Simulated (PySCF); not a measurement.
# Geometry relaxation of CF2

- system: CF2, multiplicity 3
- method: PBE0-D3(BJ)/def2-SVP geometry optimisation, gas phase (PySCF 2.14.0)

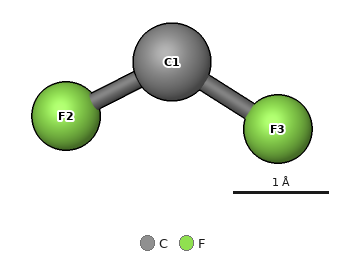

*The input geometry (ball-and-stick view, seen at a tilt; atoms are numbered from 1 in the order of the input).*

Bond lengths as drawn: C–F 1.32 Å.

**Input**
```
{"job": {"xc": "PBE0", "basis": "def2-SVP", "d3": "d3bj", "grid": 1, "kind": "geom"}, "charge": 0, "multiplicity": 3}
C      0.962532     0.045106     0.354226
F      0.233277    -0.014507    -0.744093
F      2.275314     0.103067     0.231541
```

The first line tells a small driver script what to run in PySCF; the rest is the geometry in Å.

Run on 1 CPU thread, shared host.

Command:
```bash
OMP_NUM_THREADS=1 python <driver script> task.json out
```

**Log**
```
step   0  E = -237.20331067  max force = 0.015413
step   1  E = -237.20194129  max force = 0.039983
step   2  E = -237.20345416  max force = 0.013419
step   3  E = -237.20375121  max force = 0.000510
step   4  E = -237.20375188  max force = 0.000227
optimisation converged
```

**Trajectory as extended XYZ (Å, eV, eV/Å), 5 frames, from step=0 to step=4**
```
3
Properties=species:S:1:pos:R:3:forces:R:3 step=0 energy=-6454.63085
C     0.9625    0.0451    0.3542    0.3862  -0.0023  -0.7925
F     0.2333   -0.0145   -0.7441    0.2314   0.0157   0.5951
F     2.2753    0.1031    0.2315   -0.6176  -0.0134   0.1974
3
Properties=species:S:1:pos:R:3:forces:R:3 step=1 energy=-6454.59359
C     1.4967    0.0443   -0.3184   -1.3826  -0.0786  -2.0560
F     1.7403    0.0781    0.9300    0.2078   0.0429   1.5555
F     0.2342    0.0112   -0.7700    1.1747   0.0357   0.5006
3
Properties=species:S:1:pos:R:3:forces:R:3 step=2 energy=-6454.63476
C     1.4919    0.0439   -0.3321   -0.6900  -0.0344  -0.6882
F     1.7369    0.0783    0.9390    0.0602   0.0144   0.4602
F     0.2424    0.0115   -0.7653    0.6298   0.0199   0.2279
3
Properties=species:S:1:pos:R:3:forces:R:3 step=3 energy=-6454.64284
C     1.4854    0.0436   -0.3402    0.0096  -0.0061   0.0000
F     1.7368    0.0783    0.9411    0.0033   0.0025   0.0262
F     0.2490    0.0117   -0.7593   -0.0129   0.0035  -0.0262
3
Properties=species:S:1:pos:R:3:forces:R:3 step=4 energy=-6454.64286
C     1.4850    0.0436   -0.3398    0.0050  -0.0062  -0.0013
F     1.7376    0.0784    0.9416   -0.0117   0.0018   0.0083
F     0.2486    0.0117   -0.7601    0.0066   0.0044  -0.0070
```

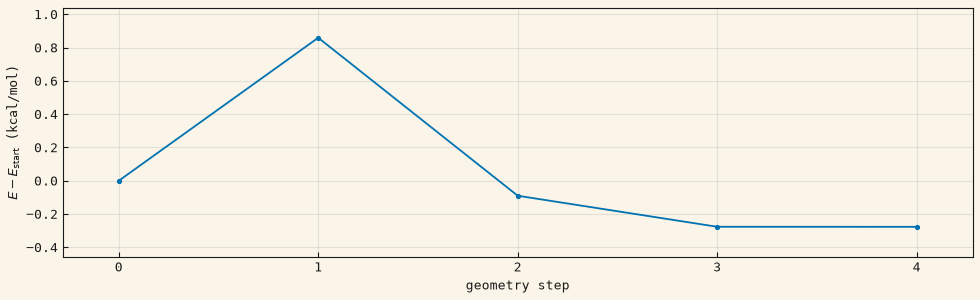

*Progress of the relaxation, step by step (steps are counted from 0).*

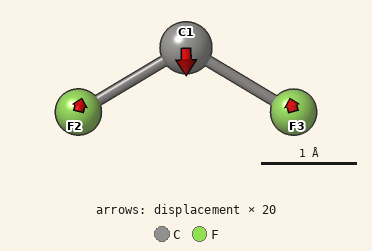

*The starting structure with the displacements as red arrows, magnified 20 times (ball-and-stick view, seen on its broad side). The two geometries are laid on each other by the best rigid fit.*

Over 4 geometry steps the energy falls by 0.28 kcal/mol. The largest force component goes from 0.79 to 0.012 eV/Å. The atom that moves furthest after the best rigid fit is C1 (0.015 Å). Largest moves by element: C 0.015 Å, F 0.008 Å. Among the contacts that change: C1–F2 1.320 → 1.307 Å. (Atoms are counted from 1 in the order of the input.)

**Results in brief**

- outcome: converged
- total energy: −237.203752 hartree
- ⟨S²⟩: 2.003
- dipole moment: 0.36 D
- point group: C2v
- wall time: 2.3 s
- peak memory: 0.38 GiB

Hardware: one thread of Arm Neoverse V2. The machine was shared with other jobs.
